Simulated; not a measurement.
**From Cl to I: the HOMO–LUMO gap**

Gas-phase molecules, one atom swapped for its congeners: Sn(CH3)3Cl (trimethyltin chloride); Sn(CH3)3Br (trimethyltin bromide); Sn(CH3)3I (iodotrimethylstannane). All are singlets with charge 0.

Shapes, held fixed at every level: PBE0-D4/def2-TZVP. Programs: an electronic-structure code. Values in eV.

| level | Sn(CH3)3Cl | Sn(CH3)3Br | Sn(CH3)3I |
| --- | --- | --- | --- |
| PBE-D4/def2-TZVPP | 5.89 | 5.42 | 4.67 |
| r2SCAN-D4/def2-TZVPP | 6.56 | 6.03 | 5.22 |
| B3LYP-D4/def2-TZVPP | 7.51 | 7.01 | 6.13 |
| BHLYP-D4/def2-TZVPP | 9.93 | 9.54 | 8.50 |
| wB97M-V/def2-TZVPP | 11.83 | 11.52 | 10.58 |
| wB97X-V/def2-TZVPP | 12.35 | 11.94 | 10.89 |

At wB97X-V/def2-TZVPP the HOMO–LUMO gap falls at every step, from 12.35 to 10.89 eV. Every level shows the same order. For atoms past krypton def2 sets carry core potentials with scalar relativity. Relativity is left out for Br. Orbital gaps aren't excitation energies, and the LUMO depends on the basis.

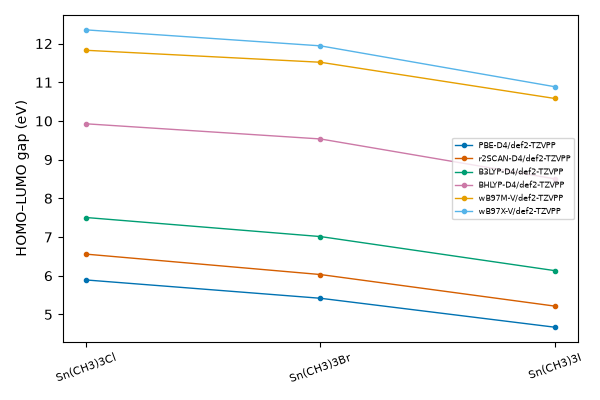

The trend along the series, level by level.

Time and hardware: 18 timed runs behind this (inputs of 14 atoms) needed 4.6 to 16 s of wall time each (median 8.8 s), on one NVIDIA H100 GPU, with 2 threads of AMD EPYC 7R13. The hosts and some GPUs were shared, so the times are rough. The program was a development build.
